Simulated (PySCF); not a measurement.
# NMR shielding calculation of CH2F2

The run: NMR shielding calculation of CH2F2 (Methane, difluoro-), SMILES FCF. Method and program: GIAO B3LYP/pcSseg-1 NMR shielding, non-relativistic, gas phase (PySCF 2.14.0).

The geometry comes from this level: GFN2-xTB, MD frame at 9300 fs, 250 K. Figures and captions count atoms from 1; the log counts them from 0 in places.

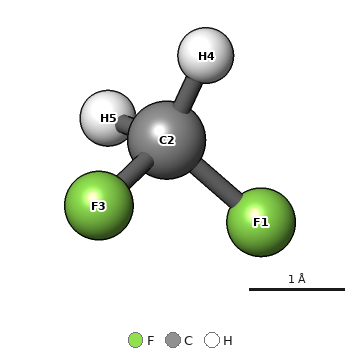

Figure 1. The input geometry (ball-and-stick view, seen at a tilt; atoms are numbered from 1 in the order of the input). Bond lengths as drawn: C–F 1.33 to 1.37 Å and C–H 1.08 to 1.10 Å.

Input file:
```
{"job": {"kind": "nmr", "xc": "B3LYP", "basis": "pcSseg-1", "pop": false}, "charge": 0, "multiplicity": 1}
F      2.506920     5.185312     3.166709
C      2.213482     4.895107     4.470398
F      1.485695     3.780387     4.394341
H      3.116967     4.715047     5.037608
H      1.611358     5.713623     4.894069
```

The first line tells a small driver script what to run in PySCF; the rest is the geometry in Å.

Hardware: 1 CPU thread, shared host.

Launched with:
```bash
OMP_NUM_THREADS=1 python <driver script> task.json out
```

Output:
```
coarse grid: 4504 points
cycle   1  E = -238.8723186833  dE =  2.865e-01  |g| = 6.562e-01  |ddm| = 1.692e+00
cycle   2  E = -238.7901270934  dE =  8.219e-02  |g| = 1.006e+00  |ddm| = 7.416e-01
cycle   3  E = -238.9373711528  dE = -1.472e-01  |g| = 2.808e-02  |ddm| = 4.491e-01
cycle   4  E = -238.9374745473  dE = -1.034e-04  |g| = 1.286e-02  |ddm| = 1.709e-02
cycle   5  E = -238.9374925283  dE = -1.798e-05  |g| = 6.427e-03  |ddm| = 8.213e-03
cycle   6  E = -238.9374981958  dE = -5.667e-06  |g| = 3.144e-04  |ddm| = 2.839e-03
final grid: 45160 points
cycle   7  E = -238.9677907662  dE = -1.760e-05  |g| = 5.588e-03  |ddm| = 8.783e-03
cycle   8  E = -238.9677854121  dE =  5.354e-06  |g| = 8.283e-03  |ddm| = 5.648e-03
cycle   9  E = -238.9677956471  dE = -1.023e-05  |g| = 2.730e-04  |ddm| = 3.407e-03
cycle  10  E = -238.9677956589  dE = -1.180e-08  |g| = 1.314e-04  |ddm| = 2.702e-04
cycle  11  E = -238.9677956618  dE = -2.906e-09  |g| = 3.378e-05  |ddm| = 7.909e-05
cycle  12  E = -238.9677956619  dE = -1.302e-10  |g| = 1.347e-05  |ddm| = 2.070e-05
```

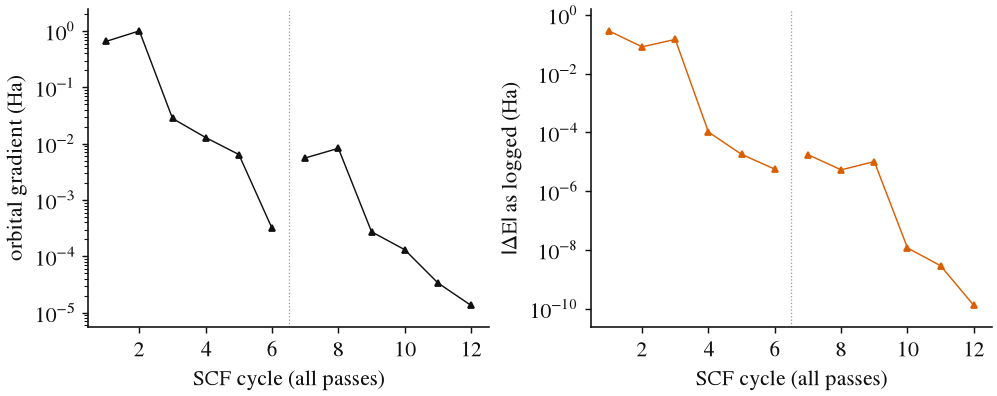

Figure 2. Convergence of the self-consistent field: orbital gradient and size of the energy change against the SCF cycle. The dotted line marks the change from a coarse to the final integration grid. The first 6 cycles use a coarse grid, the final grid takes over at cycle 7, and the field converges after 12 cycles in all.

```
converged SCF energy = -238.9677956619

GIAO shielding tensors (ppm)
atom      isotropic    diamagn.    paramagn.     s11        s22        s33       span
  0 F      314.563     483.573    -169.011    185.062    334.626    423.999    238.937
  1 C       65.413     221.643    -156.230     47.683     56.883     91.672     43.989
  2 F      322.396     490.166    -167.770    209.993    316.415    440.779    230.786
  3 H       25.994      24.760       1.234     22.766     25.927     29.289      6.523
  4 H       25.678      23.568       2.110     22.352     25.468     29.213      6.860
```

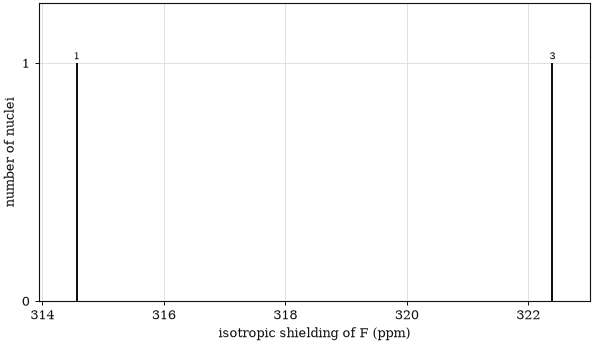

Figure 3. Isotropic shieldings of the fluorine nuclei in this fixed geometry, labelled by atom number; shielding grows to the right, so chemical shift grows to the left. The least shielded is F1 (314.6 ppm), the most shielded F3 (322.4 ppm).

Results in brief:

```tsv
quantity	value
outcome	converged
total energy	−238.967796 hartree
HOMO	−9.59 eV
LUMO	1.33 eV
dipole moment	2.12 D
isotropic shielding, F	314.6 to 322.4 ppm
isotropic shielding, C	65.4 ppm
isotropic shielding, H	25.7 to 26.0 ppm
wall time	1.3 s
peak memory	0.3 GiB
```

Hardware: one thread of Arm Neoverse V1. The machine was shared with other jobs.
